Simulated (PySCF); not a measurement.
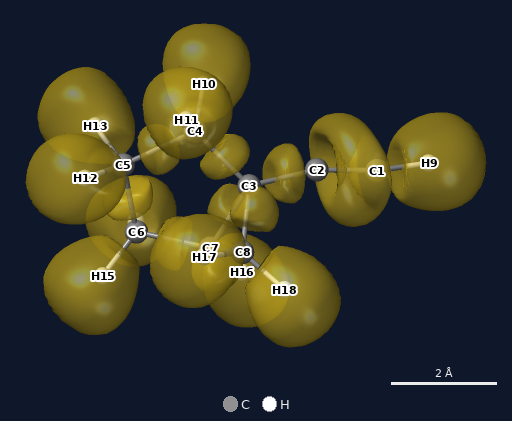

C₈H₁₀. Isosurface of the ELF at 0.75 (yellow), seen across its widest extent. Only the valence region is drawn (cores and ρ < 0.01 e/Å³ removed).

Geometry: GFN2-xTB, MD frame at 250 fs, 300 K.

All numbers below come from PBE0/pcSseg-1, SCF density, gas phase, non-relativistic in PySCF 2.14.0.

```yaml
atoms:
  - { symbol: C, position_ang: [2.8164, 1.0455, 0.2259] }
  - { symbol: C, position_ang: [1.6891, 0.7310, 0.0400] }
  - { symbol: C, position_ang: [0.4264, 0.0543, 0.0731] }
  - { symbol: C, position_ang: [-0.8926, 0.7570, -0.0688] }
  - { symbol: C, position_ang: [-1.7358, -0.2078, -1.0512] }
  - { symbol: C, position_ang: [-0.8753, -1.3288, -1.6081] }
  - { symbol: C, position_ang: [0.3415, -1.2568, -0.7550] }
  - { symbol: C, position_ang: [0.3911, -1.2402, 0.7629] }
  - { symbol: H, position_ang: [3.8012, 1.4759, 0.2078] }
  - { symbol: H, position_ang: [-0.7597, 1.6969, -0.6574] }
  - { symbol: H, position_ang: [-1.4851, 0.8735, 0.7923] }
  - { symbol: H, position_ang: [-2.6084, -0.6985, -0.6008] }
  - { symbol: H, position_ang: [-2.1896, 0.3944, -1.8593] }
  - { symbol: H, position_ang: [-0.5459, -1.0755, -2.6003] }
  - { symbol: H, position_ang: [-1.3010, -2.3254, -1.6019] }
  - { symbol: H, position_ang: [1.2773, -1.5005, -1.2022] }
  - { symbol: H, position_ang: [-0.5540, -1.5651, 1.2736] }
  - { symbol: H, position_ang: [1.2615, -1.7129, 1.1821] }
```

> What do the ELF domains correspond to?

At this value the surface marks out nine regions between bonded C–C atoms (shared pairs) and ten regions around hydrogen nuclei.

Values along some short contacts:
C–C (1.19 Å): the ELF peaks at about 0.85 between the atoms; a short, multiple covalent bond. C–H (1.05 Å): the ELF climbs to about 1 towards the hydrogen, as it does in any bond to H; an ordinary covalent bond to hydrogen.

Time and hardware: the PBE0/pcSseg-1 NMR shielding run behind this (18 atoms in its input) took 1.9 min of wall time on one thread of Intel Xeon at 2.5 GHz, with a peak memory of 0.84 GiB. The host was shared with other jobs, which can slow a run.
